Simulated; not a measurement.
Sn5Ge12: several calculations on one system

**1. Relaxation**

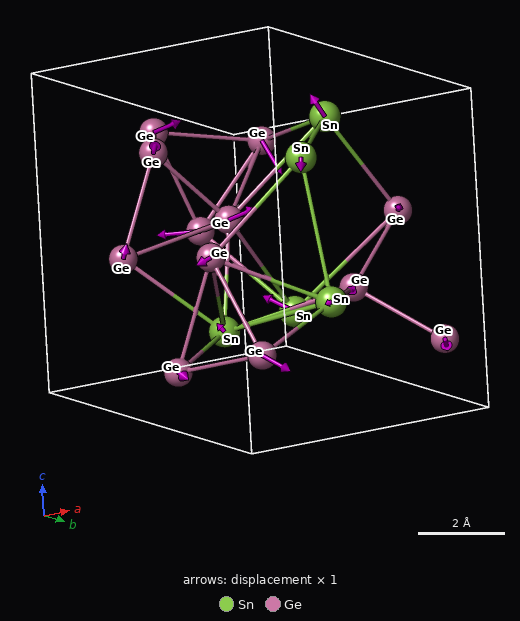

This is a relaxation of an amorphous cell of composition Sn$_{5}$Ge$_{12}$ (coarse preliminary run). The starting structure is drawn; purple arrows show the displacements (the part carried along by the change of the cell is left out), at their true length.

Style: ball-and-stick. Shown: the cell of the calculation, from a free direction.

Case: the last frame of the dynamics.

All numbers below come from DFT PBE, scalar-relativistic, plane waves, PAW.

Input
```yaml
crystal:
  lattice:
    - [7.081566, -0.073508, 0.030664]
    - [-0.073508, 7.715024, -0.346972]
    - [0.030664, -0.346972, 7.536843]
  atoms:
    - { symbol: Sn, position: [0.3166064757, 0.8751089086, 0.3757801414] }
    - { symbol: Sn, position: [0.8621979734, 0.4053826969, 0.2359924598] }
    - { symbol: Sn, position: [0.6410250582, 0.6912708187, 0.9040784535] }
    - { symbol: Sn, position: [0.3654840172, 0.4584535577, 0.225040086] }
    - { symbol: Sn, position: [0.8221332815, 0.3418593709, 0.6821980782] }
    - { symbol: Ge, position: [0.4341311818, 0.1321311328, 0.0250674703] }
    - { symbol: Ge, position: [0.244233889, 0.8454452411, 0.915657155] }
    - { symbol: Ge, position: [0.6856157048, 0.978139966, 0.6590164641] }
    - { symbol: Ge, position: [0.1661037797, 0.2100667381, 0.4341035845] }
    - { symbol: Ge, position: [0.6989062806, 0.7181026511, 0.3655839493] }
    - { symbol: Ge, position: [0.2657841529, 0.2708302817, 0.7638638769] }
    - { symbol: Ge, position: [0.6000933583, 0.1274004947, 0.3595176251] }
    - { symbol: Ge, position: [0.0363408755, 0.5548866901, 0.9159626038] }
    - { symbol: Ge, position: [0.9752001848, 0.8289437963, 0.1856181719] }
    - { symbol: Ge, position: [0.0369348063, 0.7613282706, 0.6460206435] }
    - { symbol: Ge, position: [0.8117853055, 0.1036668421, 0.0181071299] }
    - { symbol: Ge, position: [0.3488982388, 0.5306965647, 0.5921307921] }
  symmetry: { detect: false }
basis:
  ecutwfc: 420
kpoints:
  mp_grid: { grid: [2, 2, 2], shift: [0.5, 0.5, 0.5] }
hamiltonian:
  xc: pbe
scf:
  occupations: { method: gaussian, width: 0.1 }
  lower_state_search: "off"
output:
  forces: true
  stress: true
  eigenvalues: true
relax:
  adjacent_minimum: "off"
  f_tol: 0.04
  max_steps: 70
  cell: { stress_tol: 0.3 }
```

Run as
```bash
dft run input.yaml --threads 2 --pin off --max-ram 5120MiB --backend cpu --events-out ev --progress --plain --runs-dir out
```

What happened in the run?

Ge15 moves most relative to the cell: 1.08 Å along [−3 −1 0]. Largest moves by element: Ge 1.08 Å, Sn 0.90 Å. The volume changes by −3.6 %, with a 7.082 → 6.575 Å (−7.2 %), b 7.723 → 7.826 Å (+1.3 %), c 7.545 → 7.734 Å (+2.5 %), β 89.5° → 89.8°, γ 91.2° → 90.0°. Some distances before and after: Ge15–Ge17 5.161 → 3.044 Å, Sn1–Ge7 4.127 → 2.946 Å, Ge11–Ge16 3.982 → 2.868 Å, Ge15–Ge17 (another image) 2.869 → 3.961 Å. Among the angles between lasting bonds that change: Ge7–Sn3–Ge13 176.1° → 132.9°, Ge6–Ge7–Ge13 161.8° → 120.0°, Sn1–Ge15–Ge13 136.9° → 103.1°. The energy falls by 2.003 eV per cell of the calculation in 14 accepted moves (15 points after the start). Largest force component left free by the constraints: 0.76 eV/Å at the start, 0.022 eV/Å at the end. The pressure goes from 0.05 to −0.02 GPa. At 1 point the geometry stayed and the basis and grid were re-selected for the new cell (energy shift of 2.2 meV per cell of the calculation at most each time).

Limits of the set-up: the periodic images lie only 7.1 Å apart, so the values are limited by the cell's size.

**2. Dynamics**

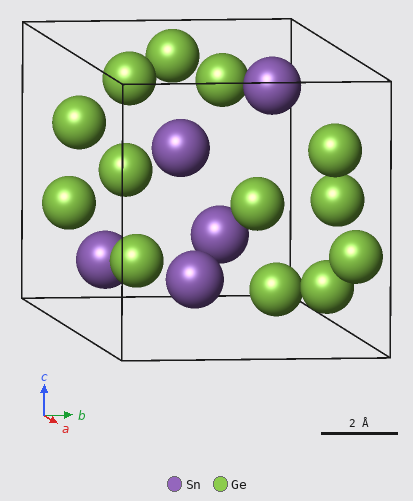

Starting frame of a dynamics run of an amorphous cell of composition Sn₅Ge₁₂ (17 atoms in the cell). A spheres-only model of the simulation cell, seen slightly off an axis.

Computed with an electronic-structure code, DFT PBE, scalar-relativistic, plane waves, PAW.

Input file:
```yaml
crystal:
  lattice:
    - [7.081566, -0.073508, 0.030664]
    - [-0.073508, 7.715024, -0.346972]
    - [0.030664, -0.346972, 7.536843]
  atoms:
    - { symbol: Sn, position: [0.2244037555, 0.6531110268, 0.274213474] }
    - { symbol: Sn, position: [0.092376401, 0.2754063826, 0.157246606] }
    - { symbol: Sn, position: [0.5320237959, 0.7312461828, 0.8817002599] }
    - { symbol: Sn, position: [0.6042972973, 0.4186647189, 0.2002883555] }
    - { symbol: Sn, position: [0.5978877193, 0.3670482831, 0.6751654885] }
    - { symbol: Ge, position: [0.3446120477, 0.4297436418, 0.9504816021] }
    - { symbol: Ge, position: [0.2779455945, 0.1077343602, 0.6977220873] }
    - { symbol: Ge, position: [0.4759346052, 0.9970064626, 0.453200826] }
    - { symbol: Ge, position: [0.4410498083, 0.9727959098, 0.1304318611] }
    - { symbol: Ge, position: [0.6705520599, 0.6262110184, 0.4867734251] }
    - { symbol: Ge, position: [0.1662699225, 0.3229792571, 0.4986069172] }
    - { symbol: Ge, position: [0.7645734008, 0.1419504882, 0.3073136866] }
    - { symbol: Ge, position: [0.8773886506, 0.8376045017, 0.7247484104] }
    - { symbol: Ge, position: [0.0930575222, 0.9132957917, 0.0429519536] }
    - { symbol: Ge, position: [0.9636307134, 0.8843557721, 0.358485297] }
    - { symbol: Ge, position: [0.7464042785, 0.1193810748, 0.9632345478] }
    - { symbol: Ge, position: [0.1748672122, 0.6793774806, 0.8219677736] }
  symmetry: { detect: false }
basis:
  ecutwfc: 320
  xc_grid: 1
kpoints:
  mp_grid: { grid: [1, 1, 1], shift: [0.25, 0.25, 0.25] }
hamiltonian:
  xc: pbe
scf:
  occupations: { method: fermi_dirac, width: 0.2585 }
  lower_state_search: "off"
  convergence: { dr2_threshold: 1.0e-05 }
output:
  forces: true
  stress: true
md:
  timestep: 3.0
  n_steps: 24
  ensemble: nvt_langevin
  friction: 0.03
  temperature: 3000.0
  initial_velocities: maxwell_boltzmann
  seed: 82255
```

Command:
```bash
dft run input.yaml --threads 2 --pin off --max-ram 5120MiB --backend cpu --events-out ev --progress --plain --runs-dir out
```

Question: What does the trajectory do?

Answer: Over the second half the temperature averages 2606 K (spread ±387 K). The potential energy in the second half lies on average 25.4 meV per atom above the first frame. The mean pressure there is 8.3 GPa. Root-mean-square distances from the starting positions over the second half, with the common drift of all atoms taken out: Ge 0.40 Å, Sn 0.33 Å. The run lasts only 72 fs, too short to tell vibration from diffusion.

Along the run:

```tsv
time (fs)	potential energy (meV/atom)	T (K)	p (GPa)
0.0	0.0	2824	8.6
6.0	-7.5	3294	8.6
12.0	-3.4	3610	8.6
18.0	16.4	2993	8.5
24.0	29.1	2517	8.3
30.0	32.4	2948	8.5
36.0	34.1	3352	8.8
42.0	32.5	2926	8.5
48.0	37.9	2594	8.4
54.0	35.2	2101	8.1
60.0	22.1	2256	8.0
66.0	6.3	2572	7.9
72.0	9.1	2528	8.1
```

The paths of the atoms:

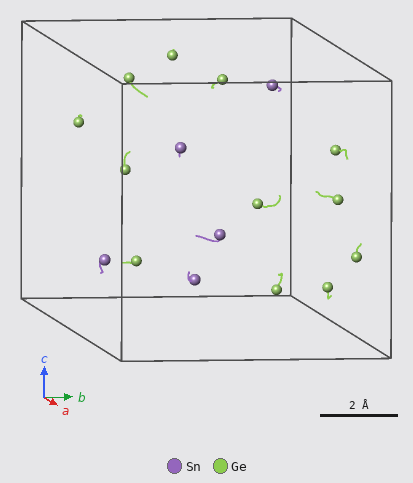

Limits of the set-up: the cutoff lies below the recommended one; the periodic images lie only 7.1 Å apart, so the values are limited by the cell's size.

Cost: 67 s on 2 threads of Arm Neoverse V2, with other jobs on the host, peak memory 0.54 GiB.

**3. Dynamics**

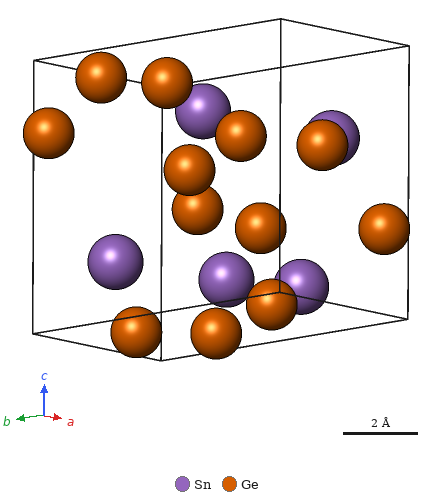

Starting frame of a dynamics run of an amorphous cell of composition Sn$_{5}$Ge$_{12}$ (17 atoms in the cell). It starts from the last geometry of an earlier run, with fresh velocities. Style: spheres-only. Shown: the simulation cell, from a free direction.

Theory: DFT PBE, scalar-relativistic, plane waves, PAW.

The input:
```yaml
crystal:
  lattice:
    - [7.081566, -0.073508, 0.030664]
    - [-0.073508, 7.715024, -0.346972]
    - [0.030664, -0.346972, 7.536843]
  atoms:
    - { symbol: Sn, position: [0.2722307319, 0.805479698, 0.2570482365] }
    - { symbol: Sn, position: [0.9016386632, 0.3803235364, 0.1638711995] }
    - { symbol: Sn, position: [0.6569521618, 0.6535071652, 0.8231339531] }
    - { symbol: Sn, position: [0.54604516, 0.4980456098, 0.1726978944] }
    - { symbol: Sn, position: [0.8476358333, 0.230181597, 0.6792291559] }
    - { symbol: Ge, position: [0.366147142, 0.2203175477, 0.0218553093] }
    - { symbol: Ge, position: [0.3285278664, 0.8961954508, 0.9505032629] }
    - { symbol: Ge, position: [0.5003928955, 0.0876114336, 0.5977086629] }
    - { symbol: Ge, position: [0.1768916137, 0.1677057369, 0.2743941078] }
    - { symbol: Ge, position: [0.724380479, 0.7089960305, 0.4798278883] }
    - { symbol: Ge, position: [0.1870772221, 0.2553034747, 0.6258205212] }
    - { symbol: Ge, position: [0.8802239819, 0.033151082, 0.3198612208] }
    - { symbol: Ge, position: [0.1610377107, 0.5418343794, 0.8605303334] }
    - { symbol: Ge, position: [0.9756503273, 0.7622426935, 0.0581410887] }
    - { symbol: Ge, position: [0.0387225141, 0.9570417333, 0.7278815942] }
    - { symbol: Ge, position: [0.6873126954, 0.9359466014, 0.0608695377] }
    - { symbol: Ge, position: [0.3745073625, 0.5604225507, 0.5658867439] }
  symmetry: { detect: false }
basis:
  ecutwfc: 420
  xc_grid: 1
kpoints:
  mp_grid: { grid: [1, 1, 1], shift: [0.25, 0.25, 0.25] }
hamiltonian:
  xc: pbe
scf:
  occupations: { method: fermi_dirac, width: 0.1861 }
  lower_state_search: "off"
  convergence: { dr2_threshold: 1.0e-05 }
output:
  forces: true
  stress: true
md:
  timestep: 3.0
  n_steps: 86
  ensemble: nvt_langevin
  friction: 0.005
  temperature: 2160.0
  initial_velocities: maxwell_boltzmann
  seed: 82257
```

Launched with:
```bash
dft run input.yaml --threads 2 --pin off --max-ram 5120MiB --backend cpu --events-out ev --progress --plain --runs-dir out
```

Predict how the run goes.

Answer. The mean temperature in the second half is 2137 K (standard deviation 266 K). The potential energy in the second half lies on average 105 meV per atom below the first frame. The mean pressure there is 5.0 GPa. In the second half of the run the atoms are, in the root-mean-square, this far from where they began (common drift taken out): Ge 1.10 Å, Sn 0.75 Å. Against the typical shortest distance between atoms in the first frame, about 2.5 Å these are large excursions, but over 258 fs one can't yet tell strong vibration from the start of diffusion. 2 of the 17 free atoms end more than three quarters of that spacing from the start.

Along the run (each row but the first and the last is the mean over the interval that it begins):

| time (fs) | potential energy (meV/atom) | T (K) | p (GPa) |
| --- | --- | --- | --- |
| 0.0 | 0.0 | 2033 | 7.2 |
| 24.0 | -78.1 | 2660 | 5.9 |
| 48.0 | -153.4 | 2956 | 4.6 |
| 72.0 | -104.0 | 2491 | 5.7 |
| 96.0 | -83.5 | 2125 | 6.1 |
| 120.0 | -104.8 | 1905 | 5.3 |
| 144.0 | -111.9 | 2258 | 5.1 |
| 168.0 | -101.1 | 2512 | 5.3 |
| 192.0 | -85.3 | 2107 | 5.2 |
| 216.0 | -107.3 | 1995 | 4.7 |
| 240.0 | -125.1 | 1982 | 4.5 |

The paths of the atoms:

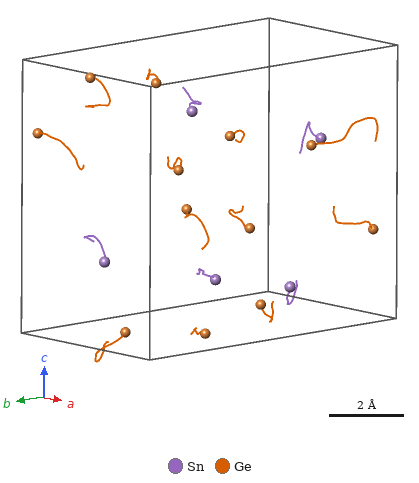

Limits of the set-up: the periodic images lie only 7.1 Å apart, so the values are limited by the cell's size.

Cost: 4.3 min on 2 threads of Arm Neoverse V2 (shared host), peak memory 0.66 GiB.
